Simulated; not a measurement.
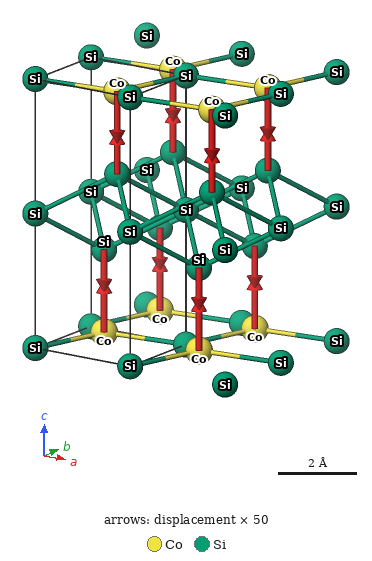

A relaxation of solid CoSi2 (a generated structure, set up in P-3m1). The starting structure is drawn; red arrows show the displacements (the part carried along by the change of the cell is left out), 50 times their true length.

Style: ball-and-stick. Shown: the cell of the calculation, repeated 2 × 2 × 1 with one cell outlined, slightly off an axis.

Method: DFT PBE, scalar-relativistic, plane waves, PAW; settings changed.

Input
```yaml
crystal:
  lattice:
    - [3.9513814771, 0.0, 0.0]
    - [-1.9756907386, 3.4219967392, 0.0]
    - [0.0, 0.0, 7.0602854649]
  atoms:
    - { symbol: Co, position: [0.3333333333, 0.6666666667, 0.0274304618] }
    - { symbol: Co, position: [0.6666666667, 0.3333333333, 0.9725695382] }
    - { symbol: Si, position: [0.0, 0.0, 0.5] }
    - { symbol: Si, position: [0.3333333333, 0.6666666667, 0.33471287] }
    - { symbol: Si, position: [0.6666666667, 0.3333333333, 0.66528713] }
    - { symbol: Si, position: [0.0, 0.0, 0.0] }
basis:
  ecutwfc: 420
kpoints:
  mp_grid: { grid: [12, 12, 6] }
hamiltonian:
  xc: pbe
scf:
  occupations: { method: gaussian, width: 0.1 }
  convergence: { dr2_threshold: 1.0e-06 }
  algorithm: direct_min
output:
  forces: true
  eigenvalues: true
  stress: true
relax:
  adjacent_minimum: "off"
  f_tol: 0.01
  max_steps: 80
  cell: { stress_tol: 0.05 }
```

Launched with:
```bash
dft run input.yaml --threads 1 --pin off --max-ram 2560MiB --backend cpu --events-out ev --progress --plain --runs-dir out
```

Q: What happened in the run?

A: Over 4 accepted moves (5 points after the start) the energy falls by 1.7 meV per atom. Largest force component: 0.21 eV/Å at the start, 0.00043 eV/Å at the end. The pressure goes from 0.37 to 0.01 GPa. The SCF was repeated once at an unchanged geometry on a basis and grid sized afresh for the cell, which shifted the energy by 0.1 meV per atom at most. The largest moves relative to the cell, 0.028 Å, are those of Co1 and Co2. Co2 goes along −c. Largest moves by element: Co 0.028 Å, Si 0.023 Å. The volume changes by +1.2 %, with a = b 3.951 → 3.938 Å (−0.3 %), c 7.060 → 7.189 Å (+1.8 %). Among the contacts that change: Si3–Si4 2.562 → 2.576 Å, Co1–Si4 2.170 → 2.158 Å, Co1–Si6 2.290 → 2.285 Å, Co1–Co2 2.314 → 2.318 Å. The space group stays P-3m1 (No. 164). Cost: 100 s on 1 thread of AMD EPYC 9R45 96-Core Processor (Zen 5), with other jobs on the host, peak memory 0.93 GiB.
